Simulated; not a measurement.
Nudged elastic band of C2H6OS2Si (part 2 of 2)

C2H6OS2Si; RKS PBE0-D4/def2-SVP. It belongs to a series of runs on one base structure; here: band between the two ends.

Geometry of the input (Å):
```
O  -0.5750  -0.5093  -2.2618
C  -0.3884  -0.5581  -0.9262
S  -0.7105  -2.0986  -0.1087
C  -0.0130  0.5344  -0.2272
Si 0.4166  0.4295  1.5980
S  0.1296  2.0520  -1.1231
H  -1.1365  -1.2482  -2.5266
H  0.3284  -2.7926  -0.6382
H  -0.7604  0.0472  2.4335
H  0.8641  1.7944  2.0190
H  1.5299  -0.5339  1.8466
H  0.3923  2.8282  -0.0512
```

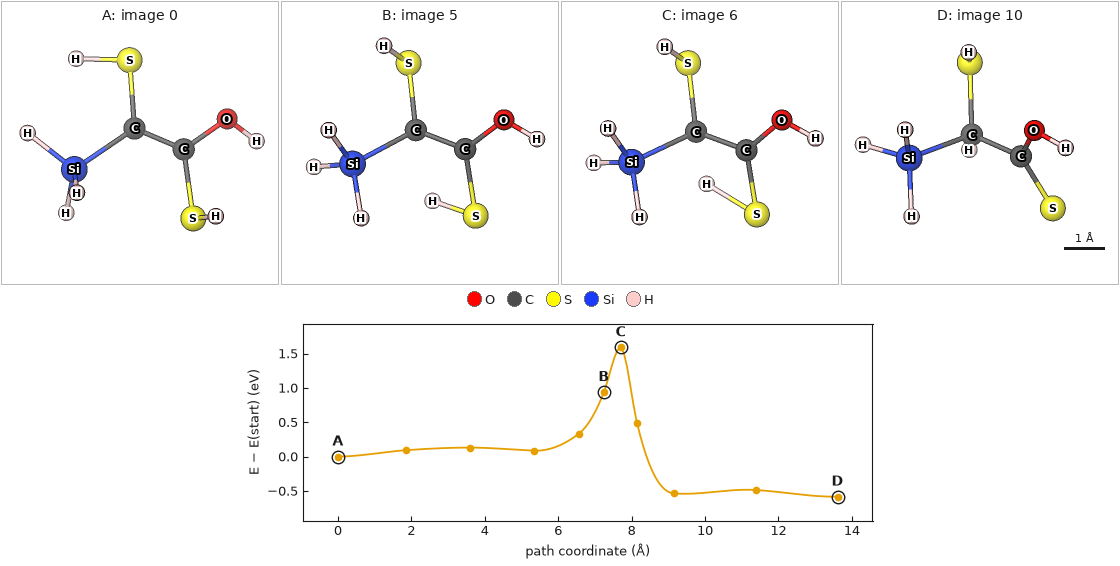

**Figure 1.** Images of the last band (counted from 0; ball-and-stick, seen on its broad side) above the energy along the path; the line is a cubic interpolation that uses the forces. The highest image is number 6, 1.589 eV above the start and 2.173 eV above the end (the climbing image); the end lies 0.583 eV below the start. The path is 13.61 Å long. The band converged in 26 iterations.

```
Total energy: -33737.08551772 eV, -1239.8150249585 hartree
Atom 0 at    -0.002251    -0.407526    -2.334523 Å, force     0.000003     0.000081    -0.000079 eV/Å
Atom 1 at    -0.253463    -0.725394    -1.088050 Å, force    -0.000009     0.000023     0.000239 eV/Å
Atom 2 at    -0.610652    -2.309421    -0.528493 Å, force     0.000011    -0.000025    -0.000077 eV/Å
Atom 3 at    -0.403674     0.236777    -0.060157 Å, force    -0.000020     0.000137    -0.000166 eV/Å
Atom 4 at     0.584630     0.233976     1.537687 Å, force     0.000016    -0.000063     0.000009 eV/Å
Atom 5 at    -0.938202     1.884389    -0.487704 Å, force     0.000030    -0.000020     0.000012 eV/Å
Atom 6 at    -0.096624    -1.187186    -2.899029 Å, force    -0.000029    -0.000065     0.000070 eV/Å
Atom 7 at    -1.036423    -1.078219     0.439284 Å, force     0.000015    -0.000083    -0.000024 eV/Å
Atom 8 at    -0.299319     0.610320     2.678693 Å, force    -0.000007     0.000034     0.000015 eV/Å
Atom 9 at     1.666772     1.266807     1.428617 Å, force    -0.000013    -0.000013     0.000009 eV/Å
Atom 10 at     1.205932    -1.100334     1.788973 Å, force     0.000010     0.000009     0.000004 eV/Å
Atom 11 at     0.260176     2.520812    -0.441296 Å, force    -0.000006    -0.000014    -0.000012 eV/Å
Dipole moment:     0.202560    -0.141080    -0.352385 e Å
this run last wrote the band of iteration 26 to [file]
```

The last band as extended XYZ (Å, eV, eV/Å):
```
12
Properties=species:S:1:pos:R:3:forces:R:3 image=0 energy=-33738.67475
O    -0.5750   -0.5093   -2.2618    0.0029   0.0028  -0.0087
C    -0.3884   -0.5581   -0.9262   -0.0061   0.0052   0.0052
S    -0.7105   -2.0986   -0.1087   -0.0044  -0.0048   0.0051
C    -0.0130    0.5344   -0.2272    0.0068  -0.0012  -0.0060
Si    0.4166    0.4295    1.5980   -0.0011  -0.0025   0.0075
S     0.1296    2.0520   -1.1231   -0.0004   0.0013   0.0033
H    -1.1365   -1.2482   -2.5266    0.0005   0.0000   0.0043
H     0.3284   -2.7926   -0.6382    0.0029   0.0007  -0.0006
H    -0.7604    0.0472    2.4335    0.0003  -0.0012  -0.0019
H     0.8641    1.7944    2.0190   -0.0016   0.0006  -0.0030
H     1.5299   -0.5339    1.8466    0.0005  -0.0001  -0.0025
H     0.3923    2.8282   -0.0512   -0.0004  -0.0007  -0.0028
12
Properties=species:S:1:pos:R:3:forces:R:3 image=1 energy=-33738.58123
O    -0.9942   -0.3920   -2.2136   -0.0128  -0.0192   0.0114
C    -0.4608   -0.5899   -0.9943   -0.0075   0.0031  -0.0084
S    -0.3725   -2.3122   -0.5290   -0.0220  -0.0055   0.0049
C    -0.1330    0.4538   -0.2013   -0.0045   0.0027   0.0046
Si    0.3382    0.3783    1.6039   -0.0019   0.0117  -0.0023
S    -0.3962    2.0772   -0.8765    0.0174  -0.0003  -0.0138
H    -0.8910   -1.1992   -2.7344   -0.0024  -0.0048  -0.0001
H     0.9101   -2.3075   -0.1120    0.0326  -0.0001  -0.0196
H    -0.8270    0.7046    2.4792   -0.0071  -0.0048  -0.0045
H     1.4001    1.4064    1.8369   -0.0071   0.0077   0.0000
H     0.8860   -0.9556    1.9928   -0.0005   0.0031  -0.0006
H     0.6170    2.6811   -0.2177    0.0157   0.0063   0.0285
12
Properties=species:S:1:pos:R:3:forces:R:3 image=2 energy=-33738.54386
O    -0.6224   -0.2460   -2.3107    0.0082  -0.0263  -0.0025
C    -0.2602   -0.5279   -1.0533    0.0105   0.0305   0.0229
S     0.1793   -2.2380   -0.8530   -0.0041   0.0035  -0.0008
C    -0.1924    0.4280   -0.0961   -0.0126  -0.0095  -0.0088
Si    0.4352    0.3256    1.6512    0.0118  -0.0040   0.0210
S    -0.8006    2.0654   -0.4833    0.0110  -0.0008   0.0063
H    -0.8837   -1.0582   -2.7644   -0.0031   0.0168  -0.0081
H     0.0316   -2.2887    0.4865   -0.0021  -0.0051  -0.0054
H    -0.6205    0.7966    2.5957    0.0022  -0.0042  -0.0029
H     1.6434    1.1906    1.8128    0.0006   0.0084  -0.0018
H     0.8194   -1.0716    2.0445   -0.0080  -0.0071   0.0023
H     0.3478    2.5692   -0.9958   -0.0145  -0.0022  -0.0221
12
Properties=species:S:1:pos:R:3:forces:R:3 image=4 energy=-33738.33941
O    -0.2612   -0.3794   -2.3683   -0.1040   0.0064   0.0007
C    -0.2451   -0.5874   -1.0492    0.0087   0.0411   0.0004
S    -0.3401   -2.2856   -0.5334    0.1387  -0.0056  -0.0348
C    -0.2215    0.4128   -0.1322    0.0755   0.0628  -0.0243
Si    0.5890    0.3027    1.5430   -0.0127   0.0408   0.0157
S    -0.8180    2.0134   -0.6187    0.0981   0.0659  -0.0804
H    -0.4412   -1.2024   -2.8386   -0.1587  -0.0162   0.0388
H    -1.0910   -1.9530    0.5343   -0.0345  -0.3279   0.0112
H    -0.3241    0.5825    2.6915   -0.0662  -0.0012  -0.0097
H     1.6521    1.3574    1.5272   -0.0090   0.0319   0.0884
H     1.2462   -1.0244    1.7539   -0.0274   0.0301   0.0129
H     0.3317    2.7083   -0.4755    0.0915   0.0719  -0.0188
12
Properties=species:S:1:pos:R:3:forces:R:3 image=5 energy=-33737.73720
O    -0.0909   -0.3948   -2.3598   -0.1391   0.0273  -0.0798
C    -0.2561   -0.6390   -1.0683    0.0630   0.2707   0.0475
S    -0.5944   -2.2680   -0.4787    0.0833   0.1348   0.1401
C    -0.3155    0.3325   -0.1016    0.2930   0.3206  -0.1633
Si    0.5902    0.2436    1.5293   -0.0808   0.0408   0.0100
S    -0.8922    1.9442   -0.5283    0.1858   0.1939  -0.2102
H    -0.2071   -1.1909   -2.8910   -0.1754  -0.0335   0.0266
H    -1.0945   -1.4567    0.5090   -0.2223  -1.2394   0.1689
H    -0.2599    0.6022    2.7013   -0.0454  -0.0068   0.0528
H     1.6835    1.2667    1.4202   -0.0350   0.0053   0.0726
H     1.2273   -1.0921    1.7610   -0.0475   0.0382  -0.0047
H     0.2865    2.5974   -0.4592    0.1204   0.2481  -0.0603
12
Properties=species:S:1:pos:R:3:forces:R:3 image=6 energy=-33737.08549
O    -0.0023   -0.4075   -2.3345    0.0000   0.0001  -0.0001
C    -0.2535   -0.7254   -1.0880    0.0000   0.0000   0.0002
S    -0.6107   -2.3094   -0.5285    0.0000   0.0000  -0.0001
C    -0.4037    0.2368   -0.0602    0.0000   0.0001  -0.0002
Si    0.5846    0.2340    1.5377    0.0000  -0.0001   0.0000
S    -0.9382    1.8844   -0.4877    0.0000   0.0000   0.0000
H    -0.0966   -1.1872   -2.8990    0.0000  -0.0001   0.0001
H    -1.0364   -1.0782    0.4393    0.0000  -0.0001   0.0000
H    -0.2993    0.6103    2.6787    0.0000   0.0000   0.0000
H     1.6668    1.2668    1.4286    0.0000   0.0000   0.0000
H     1.2059   -1.1003    1.7890    0.0000   0.0000   0.0000
H     0.2602    2.5208   -0.4413    0.0000   0.0000   0.0000
12
Properties=species:S:1:pos:R:3:forces:R:3 image=8 energy=-33739.21006
O     0.1404   -0.2859   -2.1276    0.0168   0.0174   0.0296
C    -0.2895   -0.8694   -1.0223   -0.0100  -0.0055   0.0134
S    -0.4073   -2.4955   -0.8546    0.0172  -0.0149  -0.0286
C    -0.6330    0.0802    0.0794   -0.0277  -0.0097   0.0143
Si    0.6312    0.1804    1.5147    0.0039  -0.0086  -0.0062
S    -1.1078    1.7733   -0.3942   -0.0189  -0.0076   0.0104
H     0.3114   -0.9995   -2.7660    0.0542   0.0279   0.0213
H    -1.5119   -0.3503    0.5830   -0.0629   0.0568   0.0171
H    -0.1165    0.7265    2.6826    0.0325   0.0074   0.0038
H     1.7344    1.1152    1.1400    0.0056  -0.0219  -0.0398
H     1.1864   -1.1657    1.8347    0.0025  -0.0063  -0.0029
H     0.1391    2.2357   -0.6358   -0.0133  -0.0349  -0.0322
12
Properties=species:S:1:pos:R:3:forces:R:3 image=9 energy=-33739.16086
O     0.3402   -0.4498   -1.9263    0.0027  -0.0033   0.0032
C    -0.4234   -0.8278   -0.9144   -0.0027  -0.0011   0.0013
S    -0.9165   -2.3744   -0.6902   -0.0091   0.0028   0.0024
C    -0.6985    0.2722    0.0560   -0.0005   0.0015  -0.0006
Si    0.5877    0.1359    1.4900    0.0007   0.0004   0.0007
S    -0.8505    1.9458   -0.6448    0.0037   0.0017  -0.0031
H     0.5046   -1.2410   -2.4662    0.0014  -0.0039   0.0045
H    -1.6694    0.0644    0.5281   -0.0011   0.0054   0.0004
H    -0.0573   -0.5082    2.6695    0.0048  -0.0174  -0.0036
H     1.0656    1.5010    1.8521   -0.0121   0.0039   0.0103
H     1.7412   -0.6913    1.0304    0.0084   0.0128  -0.0107
H     0.4534    2.1182   -0.9502    0.0039  -0.0029  -0.0050
12
Properties=species:S:1:pos:R:3:forces:R:3 image=10 energy=-33739.25821
O     0.4407   -0.7095   -1.7306   -0.0083  -0.0003   0.0108
C    -0.5740   -0.8302   -0.8823    0.0133  -0.0075  -0.0032
S    -1.5420   -2.1467   -0.8305    0.0028   0.0107  -0.0015
C    -0.6669    0.3233    0.0582   -0.0057  -0.0131   0.0017
Si    0.6047    0.1960    1.4839    0.0045   0.0007   0.0018
S    -0.5178    1.9712   -0.7190   -0.0074   0.0044   0.0003
H     0.4493   -1.5132   -2.2765   -0.0019   0.0026  -0.0002
H    -1.6624    0.3045    0.5238    0.0049   0.0023   0.0012
H     0.5858   -1.1779    2.0712   -0.0008   0.0103  -0.0041
H     0.2317    1.2050    2.5151    0.0037  -0.0066  -0.0081
H     1.9625    0.4907    0.9374   -0.0122  -0.0030   0.0034
H     0.7653    1.8319   -1.1167    0.0071  -0.0004  -0.0022
```

Summary:

| quantity | value |
| --- | --- |
| outcome | converged |
| highest image above the start | 1.589 eV |
| highest image above the end | 2.173 eV |
| hardware | 2 threads of Arm Neoverse V1, 24 GiB of memory available, shared host |
| wall time | 18 min (CPU time 36 min) |
| peak memory | 0.34 GiB |

Notes:

Whether the highest image is a saddle point, and of what order, was not checked.
